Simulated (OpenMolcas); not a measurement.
# Run report: Si2H6O, excited-state calculation (part 1 of 3)

- system: Si2H6O
- method: CASPT2/ANO-S-VDZP (OpenMolcas 26.06)

The geometry comes from this level: PBE0-D4/def2-TZVP.

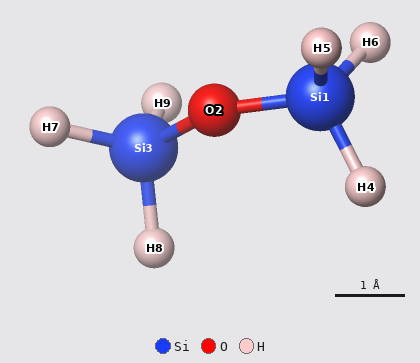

**Figure 1.** The input geometry (ball-and-stick view, seen at a tilt; atoms are numbered from 1 in the order of the input).

## Key numbers

| quantity | value |
| --- | --- |
| outcome | converged |
| total energy | −656.721677 hartree |
| CASSCF energy | −656.308026 hartree |
| basis functions | 80 |
| hardware | 1 thread of Arm Neoverse V2, 24 GiB of memory available, shared host |
| wall time | 5.7 s |
| peak memory | 0.084 GiB |

## Remarks

Settings chosen away from the usual ones: pprop set to true (from default).

## The input
```
&GATEWAY
 XBAS
 Si.ANO-S-VDZP
 O.ANO-S-VDZP
 H.ANO-S-VDZP
 End of Basis
 ZMAT
 Si1
 O2 1 1.633832
 Si3 2 1.633825 1 147.20398
 H4 1 1.486506 2 110.17129 3 -62.13544
 H5 1 1.482573 4 109.61905 2 119.02728
 H6 1 1.486608 5 109.63374 4 -119.57661
 H7 3 1.482573 2 108.25491 1 -177.9811
 H8 3 1.486499 7 109.61973 2 120.20271
 H9 3 1.486625 7 109.63335 8 119.57622
 End of ZMAT
 RICD

&SEWARD

&RASSCF
 FileOrb=$CurrDir/step2.RasOrb
 Spin=1
 Nactel=2 0 0
 Inactive=20
 Ras2=2
 CIRoot=2 2 1
 OrbListing=Nothing

&CASPT2
 XMultistate=all
 DWMS=100
 DWType=3
 IPEA=0
 Imaginary=0.2
 Properties
```

Launched with:
```bash
export MOLCAS_MEM=1860
pymolcas step7.input > step7.log
```

## Output
```
--- Start Module: gateway ---

                                              &GATEWAY

                       available to each process: 1.9 GB of memory, 1 thread

++    Symmetry information:
      ---------------------

                    Character Table for C1

                             E
                    a        1  x, y, xy, Rz, z, xz, Ry, yz, Rx, I
--

++    Basis set information:
      ----------------------

      Basis set label: SI.ANO-S...4S3P1D.

      Electronic valence basis set:
      ------------------
      Associated Effective Charge  14.000000 au
      Associated Actual Charge     14.000000 au
      Nuclear Model: Point charge

      Shell  nPrim  nBasis  Cartesian Spherical Contaminant
         s      13       4        X
         p      10       3        X
         d       4       1                 X

      Basis set label: O.ANO-S...3S2P1D.

      Electronic valence basis set:
      ------------------
      Associated Effective Charge   8.000000 au
      Associated Actual Charge      8.000000 au
      Nuclear Model: Point charge

      Shell  nPrim  nBasis  Cartesian Spherical Contaminant
         s      10       3        X
         p       6       2        X
         d       3       1                 X

      Basis set label: SI.ANO-S...4S3P1D.

      Electronic valence basis set:
      ------------------
      Associated Effective Charge  14.000000 au
      Associated Actual Charge     14.000000 au
      Nuclear Model: Point charge

      Shell  nPrim  nBasis  Cartesian Spherical Contaminant
         s      13       4        X
         p      10       3        X
         d       4       1                 X

      Basis set label: H.ANO-S...2S1P.

      Electronic valence basis set:
      ------------------
      Associated Effective Charge   1.000000 au
      Associated Actual Charge      1.000000 au
      Nuclear Model: Point charge

      Shell  nPrim  nBasis  Cartesian Spherical Contaminant
         s       7       2        X
         p       3       1        X
--

++    Molecular structure info:
      -------------------------

                    ************************************************
                    **** Cartesian Coordinates / bohr, angstrom ****
                    ************************************************

     Center  Label                x              y              z                     x              y              z
        1      SI1              0.000000       0.000000       0.000000              0.000000       0.000000       0.000000
        2      O2               0.000000       0.000000       3.087495              0.000000       0.000000       1.633832
        3      SI3              1.672334       0.000000       5.682845              0.884961       0.000000       3.007232
        4      H4               1.232394       2.331073      -0.968652              0.652155       1.233551      -0.512589
        5      H5              -2.659051      -0.092487      -0.877598             -1.407109      -0.048942      -0.464405
        6      H6               1.392290      -2.239295      -0.969098              0.736768      -1.184984      -0.512825
        7      H7              -0.087481      -0.093733       7.860813             -0.046293      -0.049601       4.159763
        8      H8               3.232061       2.331622       5.830139              1.710333       1.233841       3.085177
        9      H9               3.368505      -2.238673       5.742784              1.782536      -1.184655       3.038951

                    ***************************************
                    *    InterNuclear Distances / bohr    *
                    ***************************************

               1 SI1           2 O2            3 SI3           4 H4            5 H5            6 H6
    1 SI1      0.000000
    2 O2       3.087495        0.000000
    3 SI3      5.923802        3.087482        0.000000
    4 H4       2.809089        4.837874        7.061860        0.000000
    5 H5       2.801657        4.775046        7.861861        4.585332        0.000000
    6 H6       2.809282        4.838271        7.024331        4.573164        4.585904        0.000000
    7 H7       7.861859        4.775040        2.801657        9.251012        9.108941        9.206547
    8 H8       7.062097        4.837849        2.809076        7.086765        9.250689        8.396885
    9 H9       7.024105        4.838289        2.809314        8.395769        9.206900        6.996770

               7 H7            8 H8            9 H9
    7 H7       0.000000
    8 H8       4.585341        0.000000
    9 H9       4.585920        4.573166        0.000000

                    *******************************************
                    *    InterNuclear Distances / angstrom    *
                    *******************************************

               1 SI1           2 O2            3 SI3           4 H4            5 H5            6 H6
    1 SI1      0.000000
    2 O2       1.633832        0.000000
    3 SI3      3.134741        1.633825        0.000000
    4 H4       1.486506        2.560093        3.736975        0.000000
    5 H5       1.482573        2.526846        4.160318        2.426453        0.000000
    6 H6       1.486608        2.560303        3.717116        2.420014        2.426756        0.000000
    7 H7       4.160317        2.526842        1.482573        4.895425        4.820244        4.871895
    8 H8       3.737101        2.560079        1.486499        3.750155        4.895254        4.443440
    9 H9       3.716996        2.560312        1.486625        4.442849        4.872082        3.702531

               7 H7            8 H8            9 H9
    7 H7       0.000000
    8 H8       2.426458        0.000000
    9 H9       2.426764        2.420015        0.000000

                    **************************************
                    *    Valence Bond Angles / degree    *
                    **************************************
                          Atom centers                 Phi
                      4 H4       1 SI1      5 H5       109.62
                      4 H4       1 SI1      6 H6       108.97
                      5 H5       1 SI1      6 H6       109.63
                      7 H7       3 SI3      8 H8       109.62
                      7 H7       3 SI3      9 H9       109.63
                      8 H8       3 SI3      9 H9       108.97
--

            Nuclear Potential Energy            159.41902394 au

--- Stop Module: gateway /rc=_RC_ALL_IS_WELL_ ---

--- Start Module: seward ---

                                              &SEWARD

                       available to each process: 1.9 GB of memory, 1 thread

               SEWARD will generate:
                  Multipole Moment integrals up to order  2
                  Kinetic Energy integrals
                  Nuclear Attraction integrals (point charge)
                  One-Electron Hamiltonian integrals
                  Velocity integrals
                  Orbital angular momentum around (  0.6836  -0.0000   2.8863 )
                  Velocity quadrupole around (  0.6836  -0.0000   2.8863 )
                  RI decomposed two-electron repulsion integrals stored Cholesky style
                   - acCD auxiliary basis
                   - CD Threshold:   1.00E-04

                   Integrals are discarded if absolute value <: 1.00E-14
                   Integral cutoff threshold is set to       <: 1.00E-16

            Nuclear Potential Energy            159.41902394 au

      Basis set specifications :
      Symmetry species         a
      Basis functions           80

--- Stop Module: seward /rc=_RC_ALL_IS_WELL_ ---
--- Module seward spent 1 second ---

--- Start Module: rasscf ---

                                              &RASSCF

                       available to each process: 1.9 GB of memory, 1 thread

      Header of the ONEINT file:
      --------------------------

      OrdInt status: non-squared

      Cartesian coordinates in angstrom:
      -----------------------------------------------------
      No.  Label        X            Y            Z
      -----------------------------------------------------
       1   SI1        0.00000000   0.00000000   0.00000000
       2   O2         0.00000000   0.00000000   1.63383200
       3   SI3        0.88496102   0.00000000   3.00723221
       4   H4         0.65215481   1.23355056  -0.51258873
       5   H5        -1.40710896  -0.04894180  -0.46440475
       6   H6         0.73676808  -1.18498392  -0.51282479
       7   H7        -0.04629320  -0.04960120   4.15976333
       8   H8         1.71033313   1.23384147   3.08517692
       9   H9         1.78253606  -1.18465475   3.03895063
      -----------------------------------------------------
      Nuclear repulsion energy =  159.41902394

++    Wave function specifications:
      -----------------------------

      Number of closed shell electrons          40
      Number of electrons in active shells       2
      Max number of holes in RAS1 space          0
      Max nr of electrons in RAS3 space          0
      Number of inactive orbitals               20
      Number of active orbitals                  2
      Number of secondary orbitals              58
      Spin quantum number                      0.0
      State symmetry                             1
--

++    Orbital specifications:
      -----------------------

      Symmetry species                           1
                                                 a
      Frozen orbitals                            0
      Inactive orbitals                         20
      Active orbitals                            2
      RAS1 orbitals                              0
      RAS2 orbitals                              2
      RAS3 orbitals                              0
      Secondary orbitals                        58
      Deleted orbitals                           0
      Number of basis functions                 80
--

++    CI expansion specifications:
      ----------------------------

      Number of CSFs                             3
      Number of spin combinations                3
      Number of determinants                     4
      Number of root(s) required                 2
      Root chosen for geometry opt.              2
      CI roots used                              1     2
      weights                                0.500 0.500
      highest root included in the CI            2
      max. size of the explicit Hamiltonian      3
--

++    Optimization specifications:
      ----------------------------

      RASSCF algorithm: LK RI/DF
      Maximum number of macro iterations       200
      Maximum number of SX iterations          100
      Threshold for RASSCF energy            1.000E-08
      Threshold for max MO rotation          1.000E-01
      Threshold for max BLB element          1.000E-04
      Level shift parameter                  5.000E-01
      Make Quasi-Newton update
--

      The MO-coefficients are taken from the file:
      step2.RasOrb
      Title: RASSCF average (pseudo-natural) orbitals

      Total molecular charge    0.00

      ************************************************************************************************************************
      *                                            Wave function control section                                             *
      ************************************************************************************************************************

                                         RASSCF iterations: Energy and convergence statistics
                                         ----------------------------------------------------

          iter iter root      energy       change     param      element    value   shift minimum  type update hh:mm:ss
 Nr of preliminary CI iterations:   1
        1   1    3    0  -656.15040468    0.00E+00  -2.23E-05   20  21 1 -5.59E-06   0.22   0.00    SX    NO    0:00:00
        2   1    3    0  -656.15040468   -7.88E-10  -2.20E-05   20  21 1 -5.52E-06   0.22   0.00    SX    NO    0:00:00
        3   1    3    0  -656.15040468   -5.84E-10  -2.18E-05   20  21 1 -5.44E-06   0.22   0.00    SX    NO    0:00:00
        4   1    3    0  -656.15040468   -5.01E-10  -2.15E-05   20  21 1 -5.37E-06   0.22   0.00    SX    NO    0:00:00
      Convergence after  4 iterations
        5   1    3    0  -656.15040468   -4.48E-10  -2.15E-05   20  21 1 -5.30E-06   0.22   0.00    SX    NO    0:00:00

      ************************************************************************************************************************
                                                      Wave function printout:
                       occupation of active orbitals, and spin coupling of open shells (u,d: Spin up or down)
      ************************************************************************************************************************

      Note: transformation to natural orbitals
      has been made, which may change the order of the CSFs.

      printout of CI-coefficients larger than  0.05 for root  1
      energy=    -656.308026
      conf/sym  11     Coeff  Weight
             1  20   0.99998 0.99995

      printout of CI-coefficients larger than  0.05 for root  2
      energy=    -655.992783
      conf/sym  11     Coeff  Weight
             2  ud   1.00000 1.00000

      Natural orbitals and occupation numbers for root  1
      sym 1:   1.999907   0.000093

      Natural orbitals and occupation numbers for root  2
      sym 1:   1.000305   0.999695

      ************************************************************************************************************************
      *                                                    Final results                                                     *
      ************************************************************************************************************************

++    Final optimization conditions:
      ------------------------------
```
